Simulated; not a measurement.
# NaCl (001) on SrVO3(001): work function and capacitance

Aim: how a film of NaCl (001) changes the work function of SrVO3(001), and how thick it looks to a field.

Program: an electronic-structure code. Level of theory: plane-wave DFT, PBEsol-D3(BJ), built-in PAW. Results are calculated unless marked as measured.

## (1) The starting structure

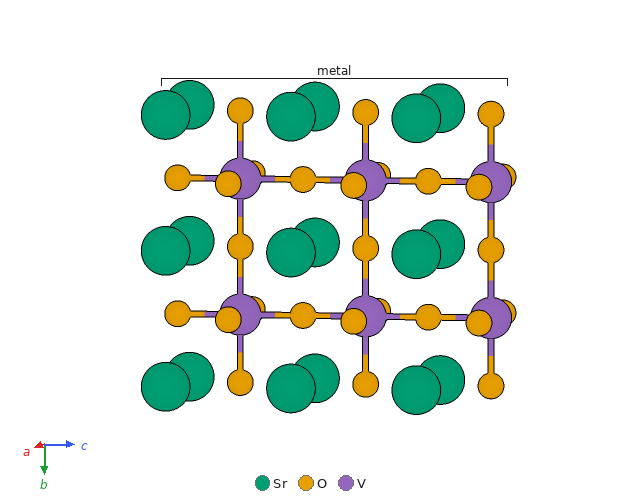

The starting structure, seen from the side, with the c axis across the page (strontium teal, oxygen orange, vanadium purple). 1×2×1 cells are drawn. Some periodic images of atoms are drawn too.

The cell holds 15 atoms: 3 Sr, 9 O and 3 V. Its edges and angles: a = 3.988 Å, b = 3.988 Å, c = 27.314 Å, α = 90.0°, β = 90.0°, γ = 90.0°. Vacuum lies along c.

## (2) The bare metal

The metal alone, strained to the film's lattice, gives the work function from which the change is counted. The dipole correction removes the false field that a one-sided slab makes across the periodic vacuum, so each face gets a flat vacuum level of its own.

Input file input.yaml:

```yaml
crystal:
  lattice:
    - [3.98808225, 0.0, 0.0]
    - [0.0, 3.98808225, 0.0]
    - [0.0, 0.0, 27.3137575242]
  atoms:
    - { symbol: Sr, position: [0.0, 0.0, 0.3295042797] }
    - { symbol: O, position: [0.5, 0.5, 0.3295042797] }
    - { symbol: V, position: [0.5, 0.5, 0.3977025678] }
    - { symbol: O, position: [0.0, 0.5, 0.3977025678] }
    - { symbol: O, position: [0.5, 0.0, 0.3977025678] }
    - { symbol: Sr, position: [0.0, 0.0, 0.4659008559] }
    - { symbol: O, position: [0.5, 0.5, 0.4659008559] }
    - { symbol: V, position: [0.5, 0.5, 0.5340991441] }
    - { symbol: O, position: [0.0, 0.5, 0.5340991441] }
    - { symbol: O, position: [0.5, 0.0, 0.5340991441] }
    - { symbol: Sr, position: [0.0, 0.0, 0.6022974322] }
    - { symbol: O, position: [0.5, 0.5, 0.6022974322] }
    - { symbol: V, position: [0.5, 0.5, 0.6704957203] }
    - { symbol: O, position: [0.0, 0.5, 0.6704957203] }
    - { symbol: O, position: [0.5, 0.0, 0.6704957203] }
kpoints:
  mp_grid: { grid: [8, 8, 1] }
hamiltonian:
  xc: pbesol
  dispersion: d3bj
scf:
  occupations: { method: fermi_dirac, width: 0.1 }
  convergence: { dr2_threshold: 1.0e-09 }
efield:
  axis: 3
  dipole_correction: true
  ramp_position: 0.97
  ramp_width: 0.06
relax:
  f_tol: 0.005
  max_steps: 90
  constraints: [{ sites: [0, 1, 2, 3, 4] }]
output:
  write_potential: true
  write_density: true
  volumetric_format: npy
```

The run is started by

```sh
$ dft run input.yaml --threads 4 --pin off --max-ram 12288MiB --backend cpu --events-out ev --progress --plain --runs-dir out
```

Numbers of over 12 decimals in the logs are rounded to 6 here.

What it wrote:

```text
Engine: dft, aarch64-unknown-linux-gnu
Pseudopotentials: kind: paw
Pseudopotential: Sr, paw, valence charge 10, recommended cutoff 420 eV (normal), Sr.paw
Pseudopotential: O, paw, valence charge 6, recommended cutoff 420 eV (normal), O.paw
Pseudopotential: V, paw, valence charge 13, recommended cutoff 420 eV (normal), V.paw
Functional definition: PBEsol
  exchange = pbesol_x
  correlation = pbesol_c
Crystal: 15 atoms, lattice volume = 434.420 Å³
Basis set: ecut = 420 eV, 8507 PW (Γ), exchange–correlation on 54×54×384 points (8 copies of the dense FFT grid, shifted against one another)
Bands: 77, of which v1, the nominal top of the filled ones, is band 62 counted from 1 (61 counted from 0)
Symmetry: 8 space group operations
Space group: P4mm (ITA 99), of the structure as read, at distance tolerance 7.6e-5 Å
k-points: 15 of 64
Non-local potential: Sr, projectors of the file, l = 0: 3, l = 1: 2, l = 2: 2
Non-local potential: O, projectors of the file, l = 0: 2, l = 1: 2, l = 2: 1
Non-local potential: V, projectors of the file, l = 0: 3, l = 1: 2, l = 2: 3, l = 3: 1
PAW form: soft (Blöchl's): semilocal exchange-correlation on the pseudo side does not see the compensation charge
PAW frozen core: Sr, regenerated for the run's functional, and the local potential with it (the file was generated under x = pbe(κ = 0.804, μ = 0.219515), c = pbe(β = 0.066725))
PAW frozen core: O, regenerated for the run's functional, and the local potential with it (the file was generated under x = pbe(κ = 0.804, μ = 0.219515), c = pbe(β = 0.066725))
PAW frozen core: V, regenerated for the run's functional, and the local potential with it (the file was generated under x = pbe(κ = 0.804, μ = 0.219515), c = pbe(β = 0.066725))
PAW one-centre angular grid: Sr, 110 points (default); XC on 64 Gauss nodes
PAW one-centre angular grid: O, 110 points (default); XC on 64 Gauss nodes
PAW one-centre angular grid: V, 590 points (default); XC on 64 Gauss nodes
Initial density: superposition of atomic densities (neutral atoms: chi_scale 0, normalization atom), corrected by the library's trained network
Initial wavefunctions: pseudopotential atomic-orbital guess
Functional: x = pbesol(κ = 0.804, μ = 0.123457), c = pbesol(β = 0.046)
SCF iter   1: F=—  HF=-24199.270618 eV  |F-HF|=—  |Δ(HF+E_count)|=         —  Δρ=1.69e-2  dr2=4.30e0  ethr=1.77e-3  p=-0.220 e·Å  D=-9.15e-2 V/Å  ΔV_dip=2.50 eV  dr2_dipole=1.16e0  V_vac-E_F(+/−)=4.27/1.77 eV  ⟨swp⟩=10.7  Hψ=6217  notcnv=0
efield: sawtooth ramp at fractional position 0.9700 (set: `efield.ramp_position`, or a place that a band, a saddle search or an elastic batch's reference lends), width 0.0600; the density the first Hamiltonian is built on has a dipole p = -0.220 e·Å; the dipole correction subtracts the counter field D = -9.15e-2 V/Å, which shifts the + side's vacuum level by +2.50 eV against the − side's; the planar-averaged density in the ramp window peaks in size at 1.5e-5 e/Å³
preconditioner: auto → LDOS  [metal: Δε(μ)=0.095 eV  Ē_g=10.932 eV  σ=0.100 eV  W_gap=0.22  n_scr=70 (ndim 8)  ℏωp=17.2 eV  f_vac=0.551  D(μ)=5.94/eV (n_scr^D=12)  β→1.0]
SCF iter   2: F=—  HF=-24199.254869 eV  |F-HF|=—  |Δ(HF+E_count)|=   1.57e-2  Δρ=1.40e-2  dr2=1.15e0  ethr=1.77e-3  p=-0.221 e·Å  D=-9.22e-2 V/Å  ΔV_dip=2.52 eV  dr2_dipole=2.47e-1  V_vac-E_F(+/−)=4.28/1.76 eV  ⟨swp⟩=2.7  Hψ=2170  notcnv=0  defer=8
SCF iter   3: F=—  HF=-24199.108916 eV  |F-HF|=—  |Δ(HF+E_count)|=   1.46e-1  Δρ=1.26e-3  dr2=7.80e-3  ethr=9.35e-4  p=-0.222 e·Å  D=-9.24e-2 V/Å  ΔV_dip=2.52 eV  dr2_dipole=7.35e-4  V_vac-E_F(+/−)=4.21/1.69 eV  ⟨swp⟩=2.3  Hψ=1822  notcnv=0  defer=8
SCF iter   4: F=—  HF=-24199.110119 eV  |F-HF|=—  |Δ(HF+E_count)|=   1.20e-3  Δρ=7.48e-4  dr2=3.94e-3  ethr=6.34e-6  p=-0.225 e·Å  D=-9.38e-2 V/Å  ΔV_dip=2.56 eV  dr2_dipole=5.07e-4  V_vac-E_F(+/−)=4.21/1.65 eV  ⟨swp⟩=2.0  Hψ=2167  notcnv=0  defer=7
SCF iter   5: F=—  HF=-24199.109990 eV  |F-HF|=—  |Δ(HF+E_count)|=   1.29e-4  Δρ=2.91e-4  dr2=8.97e-4  ethr=3.20e-6  p=-0.227 e·Å  D=-9.45e-2 V/Å  ΔV_dip=2.58 eV  dr2_dipole=2.80e-4  V_vac-E_F(+/−)=4.21/1.63 eV  ⟨swp⟩=2.0  Hψ=1909  notcnv=0  defer=7
SCF iter   6: F=—  HF=-24199.110200 eV  |F-HF|=—  |Δ(HF+E_count)|=   2.10e-4  Δρ=1.25e-4  dr2=1.61e-4  ethr=7.29e-7  p=-0.230 e·Å  D=-9.57e-2 V/Å  ΔV_dip=2.62 eV  dr2_dipole=4.41e-5  V_vac-E_F(+/−)=4.21/1.60 eV  ⟨swp⟩=2.1  Hψ=1816  notcnv=0  defer=7
SCF iter   7: F=—  HF=-24199.110180 eV  |F-HF|=—  |Δ(HF+E_count)|=   2.07e-5  Δρ=3.53e-5  dr2=1.71e-5  ethr=1.31e-7  p=-0.232 e·Å  D=-9.65e-2 V/Å  ΔV_dip=2.64 eV  dr2_dipole=1.06e-5  V_vac-E_F(+/−)=4.21/1.58 eV  ⟨swp⟩=2.1  Hψ=1800  notcnv=0  defer=7
SCF iter   8: F=—  HF=-24199.109366 eV  |F-HF|=—  |Δ(HF+E_count)|=   8.13e-4  Δρ=2.93e-5  dr2=9.19e-6  ethr=1.39e-8  p=-0.233 e·Å  D=-9.69e-2 V/Å  ΔV_dip=2.65 eV  dr2_dipole=6.21e-6  V_vac-E_F(+/−)=4.21/1.57 eV  ⟨swp⟩=2.3  Hψ=2133  notcnv=0  defer=7
SCF iter   9: F=—  HF=-24199.109999 eV  |F-HF|=—  |Δ(HF+E_count)|=   6.32e-4  Δρ=1.06e-5  dr2=1.22e-6  ethr=7.47e-9  p=-0.233 e·Å  D=-9.72e-2 V/Å  ΔV_dip=2.65 eV  dr2_dipole=5.70e-7  V_vac-E_F(+/−)=4.21/1.56 eV  ⟨swp⟩=2.0  Hψ=1293  notcnv=0  defer=7
SCF iter  10: F=—  HF=-24199.110001 eV  |F-HF|=—  |Δ(HF+E_count)|=   2.20e-6  Δρ=5.41e-6  dr2=1.96e-7  ethr=9.88e-10  p=-0.234 e·Å  D=-9.73e-2 V/Å  ΔV_dip=2.66 eV  dr2_dipole=8.68e-8  V_vac-E_F(+/−)=4.21/1.55 eV  ⟨swp⟩=2.5  Hψ=1758  notcnv=0  defer=7
SCF iter  11: F=—  HF=-24199.110001 eV  |F-HF|=—  |Δ(HF+E_count)|=   2.64e-7  Δρ=3.51e-6  dr2=8.42e-8  ethr=1.59e-10  p=-0.234 e·Å  D=-9.74e-2 V/Å  ΔV_dip=2.66 eV  dr2_dipole=1.10e-10  V_vac-E_F(+/−)=4.21/1.55 eV  ⟨swp⟩=2.6  Hψ=1918  notcnv=0  defer=7
SCF iter  12: F=—  HF=-24199.110001 eV  |F-HF|=—  |Δ(HF+E_count)|=   2.10e-7  Δρ=1.22e-6  dr2=1.82e-8  ethr=6.85e-11  p=-0.234 e·Å  D=-9.74e-2 V/Å  ΔV_dip=2.66 eV  dr2_dipole=6.09e-9  V_vac-E_F(+/−)=4.21/1.55 eV  ⟨swp⟩=2.5  Hψ=1678  notcnv=0  defer=7
SCF iter  13: F=—  HF=-24199.110001 eV  |F-HF|=—  |Δ(HF+E_count)|=   1.32e-8  Δρ=4.18e-7  dr2=2.18e-9  ethr=1.48e-11  p=-0.234 e·Å  D=-9.75e-2 V/Å  ΔV_dip=2.66 eV  dr2_dipole=5.36e-10  V_vac-E_F(+/−)=4.21/1.55 eV  ⟨swp⟩=2.5  Hψ=1403  notcnv=0  defer=7
SCF iter  14: F=-24199.110001 eV  HF=-24199.110001 eV  |F-HF|=1.49e-10  |Δ(HF+E_count)|=   2.75e-9  Δρ=2.20e-7  dr2=8.38e-10  ethr=1.00e-12  p=-0.234 e·Å  D=-9.75e-2 V/Å  ΔV_dip=2.66 eV  dr2_dipole=2.97e-10  V_vac-E_F(+/−)=4.21/1.55 eV  ⟨swp⟩=9.3  Hψ=7545  notcnv=0
[...]
efield: sawtooth ramp at fractional position 0.9700 (set: `efield.ramp_position`, or a place that a band, a saddle search or an elastic batch's reference lends), width 0.0600; the density the first Hamiltonian is built on has a dipole p = -0.255 e·Å; the dipole correction subtracts the counter field D = -1.06e-1 V/Å, which shifts the + side's vacuum level by +2.90 eV against the − side's; the planar-averaged density in the ramp window peaks in size at 1.1e-5 e/Å³
preconditioner: auto → LDOS  [metal: Δε(μ)=0.035 eV  Ē_g=11.090 eV  σ=0.100 eV  W_gap=0.09  n_scr=70 (ndim 8)  ℏωp=17.2 eV  f_vac=0.557  D(μ)=5.32/eV (n_scr^D=12)  β→1.0]
SCF iter   2: F=—  HF=-24199.362781 eV  |F-HF|=—  |Δ(HF+E_count)|=   6.55e-4  Δρ=4.25e-5  dr2=1.33e-5  ethr=1.92e-8  p=-0.255 e·Å  D=-1.06e-1 V/Å  ΔV_dip=2.91 eV  dr2_dipole=8.15e-9  V_vac-E_F(+/−)=4.39/1.48 eV  ⟨swp⟩=2.1  Hψ=2186  notcnv=0  defer=7
SCF iter   3: F=—  HF=-24199.362777 eV  |F-HF|=—  |Δ(HF+E_count)|=   3.50e-6  Δρ=2.09e-5  dr2=2.00e-6  ethr=1.08e-8  p=-0.255 e·Å  D=-1.06e-1 V/Å  ΔV_dip=2.90 eV  dr2_dipole=1.46e-8  V_vac-E_F(+/−)=4.38/1.48 eV  ⟨swp⟩=2.0  Hψ=1727  notcnv=0  defer=7
SCF iter   4: F=—  HF=-24199.363396 eV  |F-HF|=—  |Δ(HF+E_count)|=   6.18e-4  Δρ=6.17e-6  dr2=2.82e-7  ethr=1.62e-9  p=-0.255 e·Å  D=-1.06e-1 V/Å  ΔV_dip=2.90 eV  dr2_dipole=2.69e-8  V_vac-E_F(+/−)=4.38/1.48 eV  ⟨swp⟩=2.0  Hψ=1849  notcnv=0  defer=7
SCF iter   5: F=—  HF=-24199.363396 eV  |F-HF|=—  |Δ(HF+E_count)|=   6.14e-8  Δρ=1.67e-6  dr2=2.19e-8  ethr=2.29e-10  p=-0.255 e·Å  D=-1.06e-1 V/Å  ΔV_dip=2.90 eV  dr2_dipole=1.29e-9  V_vac-E_F(+/−)=4.38/1.48 eV  ⟨swp⟩=2.0  Hψ=1783  notcnv=0  defer=7
SCF iter   6: F=—  HF=-24199.363396 eV  |F-HF|=—  |Δ(HF+E_count)|=   3.65e-8  Δρ=5.72e-7  dr2=2.45e-9  ethr=1.78e-11  p=-0.255 e·Å  D=-1.06e-1 V/Å  ΔV_dip=2.90 eV  dr2_dipole=7.96e-10  V_vac-E_F(+/−)=4.38/1.48 eV  ⟨swp⟩=2.1  Hψ=1760  notcnv=0  defer=7
SCF iter   7: F=-24199.363396 eV  HF=-24199.363396 eV  |F-HF|=7.24e-10  |Δ(HF+E_count)|=   7.11e-9  Δρ=1.97e-7  dr2=6.87e-10  ethr=1.00e-12  p=-0.255 e·Å  D=-1.06e-1 V/Å  ΔV_dip=2.90 eV  dr2_dipole=5.49e-10  V_vac-E_F(+/−)=4.38/1.48 eV  ⟨swp⟩=9.0  Hψ=7334  notcnv=0
WARN: efield: at this solve's end the planar-averaged density reaches 1.10e-5 e/Å³ inside the ramp window [0.9334, 0.0666] (bound 1e-5 e/Å³), and -1.23e-6 e/Å³ on another of its planes; the window's nearer edge stands 7.18 Å from this solve's nearest atom along the axis. Its work functions, free energy, forces, stress, dipole, levels and responses can be off, and this figure does not tell by how much. A short vacuum, a low `basis.ecutwfc` or `basis.ecutrho_ratio` and negative occupations (`scf.occupations.method`) can put density there. See the manual's quickstart, § The vacuum guard
SCF 6 converged in 7 iterations: F = -24199.363396 eV  dr2 = 6.87e-10
relax step   6: F+E_penalty+E_count = -24199.36339586 eV  Δ(F+E_penalty+E_count) = -1.265e-5 eV  max|allowed force component| = 2.658e-3 eV/Å  Δτ_max = 0.0007 Å  (7 SCF iters, accepted)
NSCF: frozen V_eff on 15 k-points
the band table was solved once a step of the walk had ended and its energy, with any forces and stress, was formed, with the checks that follow a solve (5539 applications of the Hamiltonian). They found nothing against the state; the energy, forces and stress were not computed again (output.eigenvalues in the input reference)
WARN: The output density's exchange-correlation potential varies sharply where the density is thin. Do not read a vacuum level from v_tot or v_xc, or from such a field of the output density. On a cell that repeats whose density bears no net charge and no dipole along the vacuum's axis use v_es (v_loc + v_h of the components); under efield.dipole_correction with no amplitude use v_es + v_field, which holds any externa [...]
SCF converged after 7 iterations
Free energy (F): -24199.363396 eV
Harris-Foulkes:  -24199.363396 eV  (|F-HF|=7.24e-10)
Internal energy: -24199.181951 eV  (E = F + TS)
E sigma→0 (E₀):  -24199.272673 eV
Entropy (-TS):   -0.181445 eV (-12.096 meV/atom)
Fermi energy:    3.077665 eV
Dipole field:    D = -0.106343 V/Å  (p = -0.255304 e·Å, saw-weighted, corrected)
Work function:   Φ+ = 4.3845 eV   Φ− = 1.4796 eV
Levels:          The Fermi level and band energies are counted from a zero that moves with the ramp; work functions are not
Vacuum region:   at the solve's end the planar-averaged density reaches 1.10e-5 e/Å³ inside the ramp window [0.9334, 0.0666] (bound 1e-5 e/Å³), and -1.23e-6 e/Å³ on another of its planes
--- Per-component energies (eV) ---
  E_band       = -1807.137621
  E_kinetic    = 3302.055513
  E_local      = -149436.189169  (includes V_loc(G=0)·N_el)
  E_nonlocal   = 897.263770
  E_hartree    = 73133.275033
  E_xc         = -1558.795899
  E_vxc        = -1820.206166  (∫ρ·V_xc dr)
  E_paw        = -12551.195550  (= ΣΔE_a)
  E_vpaw       = -1018.799691  (= ΣTr[D̂ρ^β])
  E_aug_tail   = 0.022547  (compensation charges beyond the density's cutoff)
  E_efield     = 0.013575  (sawtooth field / dipole correction)
  E_vefield    = 2.175657  (∫n·V_field dr)
  E_ewald      = 62015.921944
  E_disp       = -2.723386  (pairwise vdW)
  E_core_change = 1.169671  (= ΣΔE_core)
  E_smearing   = -0.181445  (= −TS)
  E_closure    = 0.000000  (closes the sum)
  Σ components = -24199.363396   (vs F -24199.363396, Δ=0.00e0)
--- Forces (eV/Å), atoms counted from 1 ---
  atom   1  Sr     0.00000000     0.00000000     1.78748991
  atom   2  O     -0.00000000     0.00000000    -0.76374879
  atom   3  V     -0.00000000     0.00000000    -0.55789652
  atom   4  O      0.00000000     0.00000000    -0.23180036
  atom   5  O      0.00000000     0.00000000    -0.23180036
  atom   6  Sr    -0.00000000     0.00000000    -0.00253634
  atom   7  O     -0.00000000     0.00000000    -0.00223512
  atom   8  V     -0.00000000     0.00000000     0.00010471
  atom   9  O      0.00000000     0.00000000     0.00100744
  atom  10  O      0.00000000     0.00000000     0.00100744
  atom  11  Sr     0.00000000     0.00000000    -0.00077601
  atom  12  O     -0.00000000     0.00000000     0.00127993
  atom  13  V      0.00000000     0.00000000    -0.00265807
  atom  14  O     -0.00000000     0.00000000     0.00131112
  atom  15  O      0.00000000     0.00000000     0.00131112
  max |Σ_I F_I| component: 6.01e-5 eV/Å
--- Band table (eV; the first three rows and the last of 15) ---
  k-point 0: bands = [... 58 lower, 0.9055, 0.9055, 2.1052, 2.2737, 2.3903, 2.4598, 2.4598, 3.1533, ... 11 higher]
  k-point 1: bands = [... 58 lower, 0.6224, 0.6543, 2.4174, 2.4680, 2.5998, 2.6491, 2.7219, 3.2427, ... 11 higher]
  k-point 2: bands = [... 58 lower, 0.4022, 0.5464, 2.4787, 3.0279, 3.1275, 3.1873, 3.3205, 3.4023, ... 11 higher]
  k-point 14: bands = [... 58 lower, 1.0329, 1.5611, 3.8471, 3.8471, 4.0935, 4.1096, 4.1096, 4.3093, ... 11 higher]
--- Relaxed structure (6 steps of the walk, 6 accepted, 0 SCFs on fresh bases) ---
  F+E_penalty+E_count = -24199.36339586 eV   max|allowed force component| = 2.658e-3 eV/Å
  atoms:
    - { symbol: Sr, position: [0.0, 0.0, 0.329504] }
    - { symbol: O, position: [0.5, 0.5, 0.329504] }
    - { symbol: V, position: [0.5, 0.5, 0.3977025678] }
    - { symbol: O, position: [0.0, 0.5, 0.3977025678] }
    - { symbol: O, position: [0.5, 0.0, 0.3977025678] }
    - { symbol: Sr, position: [0, 0.0, 0.466607] }
    - { symbol: O, position: [0.5, 0.5, 0.464433] }
    - { symbol: V, position: [0.5, 0.5, 0.532137] }
    - { symbol: O, position: [0, 0.5, 0.532268] }
    - { symbol: O, position: [0.5, 0.0, 0.532268] }
    - { symbol: Sr, position: [0, 0.0, 0.604643] }
    - { symbol: O, position: [0.5, 0.5, 0.599960] }
    - { symbol: V, position: [0.5, 0.5, 0.663416] }
    - { symbol: O, position: [0, 0.5, 0.666398] }
    - { symbol: O, position: [0.5, 0.0, 0.666398] }
```

Elapsed: 1.7 min, on 4 threads of Arm Neoverse V1, shared host; peak memory 1.1 GiB.

This run has no spin polarisation although its electron count is odd.

The steps of the relaxation:

| step | energy less that of the first step (eV) | largest force component (eV/Å) |
| --- | --- | --- |
| 1 | 0.0000 | 2.9655 |
| 2 | -0.1700 | 1.4693 |
| 3 | -0.2482 | 0.3321 |
| 4 | -0.2524 | 0.1933 |
| 5 | -0.2534 | 0.0163 |
| 6 | -0.2534 | 0.0027 |

The run keeps the 8 symmetry operations that it works with, so distortions that break them were not tested.

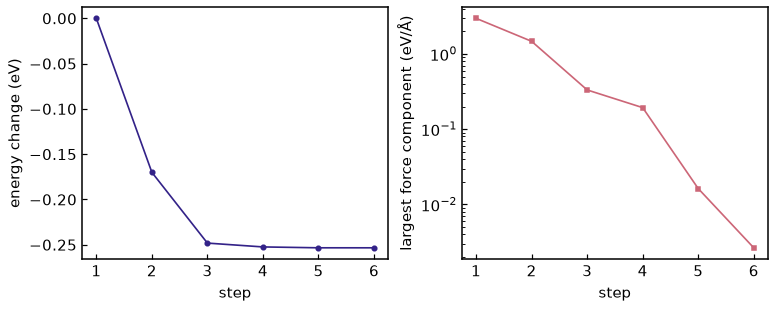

Energy and largest force along the relaxation.

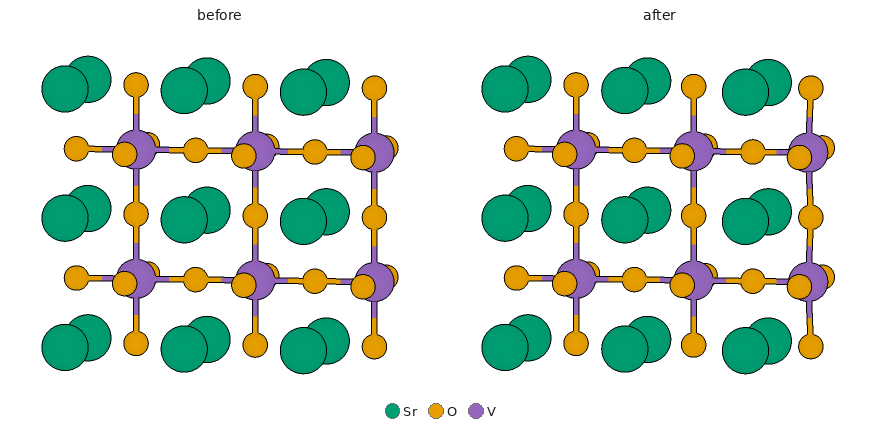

Before and after, at one scale.

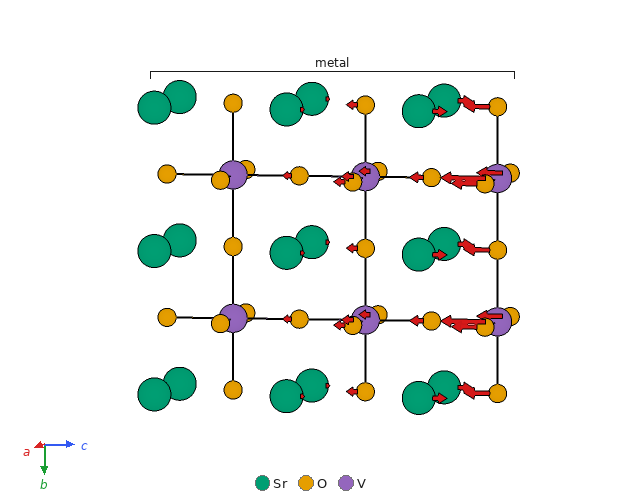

Displacements in the relaxation, exaggerated; the longest in the cell stands for 0.19 Å. 1×2×1 cells are drawn. Some periodic images of atoms are drawn too.

The atoms that moved most (Å):

| atom | dx | dy | dz | length |
| --- | --- | --- | --- | --- |
| V13 | 0.000 | 0.000 | -0.193 | 0.193 |
| O14 | 0.000 | 0.000 | -0.112 | 0.112 |
| O15 | 0.000 | 0.000 | -0.112 | 0.112 |
| Sr11 | 0.000 | 0.000 | 0.064 | 0.064 |
| O12 | 0.000 | 0.000 | -0.064 | 0.064 |
| V8 | 0.000 | 0.000 | -0.054 | 0.054 |
| O10 | 0.000 | 0.000 | -0.050 | 0.050 |
| O9 | 0.000 | 0.000 | -0.050 | 0.050 |

Numbers from this step:

| Item | Value |
| --- | --- |
| energy at zero smearing | -24199.2727 eV |
| work function, upper face | 4.384 eV |
| work function, lower face | 1.480 eV |
| dipole along the normal | -0.2553 e·Å |
| step between the vacuum levels | 2.905 eV |

Running mean over 3.726 and then 2.82 Å of the planar mean; the ramp of the sawtooth is left out. The electron's electrostatic potential energy less the Fermi level by z:

| z (Å) | electron's electrostatic potential energy less the Fermi level (eV) |
| --- | --- |
| 4 | 1.43 |
| 6 | 0.569 |
| 8 | -3.81 |
| 10 | -7.39 |
| 12 | -7.87 |
| 14 | -7.73 |
| 16 | -7.78 |
| 18 | -4.92 |
| 20 | 1.57 |
| 22 | 4.32 |
| 24 | 4.37 |

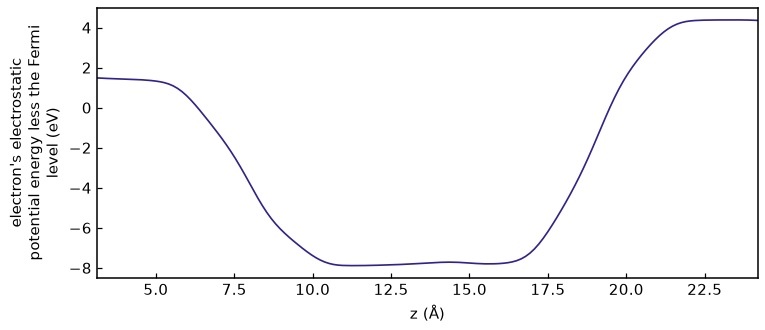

Electron's electrostatic potential energy less the Fermi level, plotted against z.

The relaxation took 6 steps and lowered the energy by 0.25 eV; the largest force on the free atoms ends at 0.0027 eV/Å.

The work function of the upper face is 4.38 eV.

(Continued in part 2 of 7.)

[Logs are printed without paths, hosts, clocks, repeated set-up lines and the standing remarks that a program may print on its own settings, such as how far it seeks lower states.]

[Hosts, paths, dates, database ids (printed as entryN), source tags and the programs' standing remarks are cut or masked in the printed files.]

[Maps of the electrostatic potential energy from the program leave out the sawtooth potential of an applied field or a dipole correction, so their vacuum need not be flat; planar profiles and work functions include it.]
